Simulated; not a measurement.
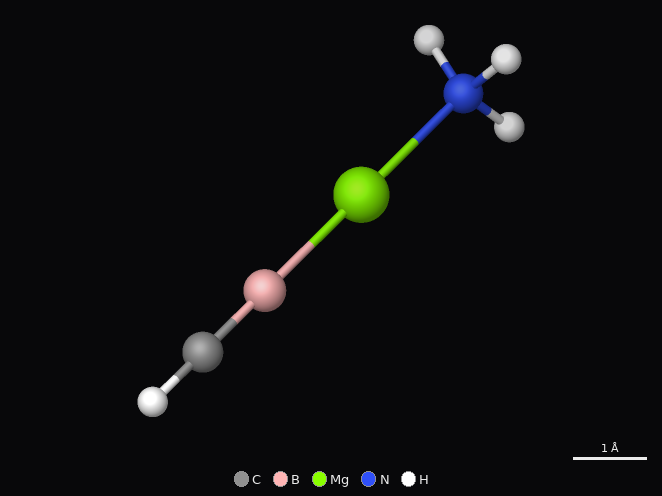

Figure made from data computed with an electronic-structure code.

What is the molecular formula?

Answer. CH₄BMgN, 8 atoms: 1 carbon, 4 hydrogen, 1 boron, 1 magnesium and 1 nitrogen.

Count the bonded pairs by element.

Answer. 3 N–H, 1 C–B, 1 B–Mg, 1 Mg–N, 1 C–H. Sticks follow a distance rule.

Cost: the PBE0-D4/def2-TZVP run behind this (8 atoms in its input) took 27 s of wall time on 2 threads of AMD EPYC 7B13. The host was shared, and the program was a development build.
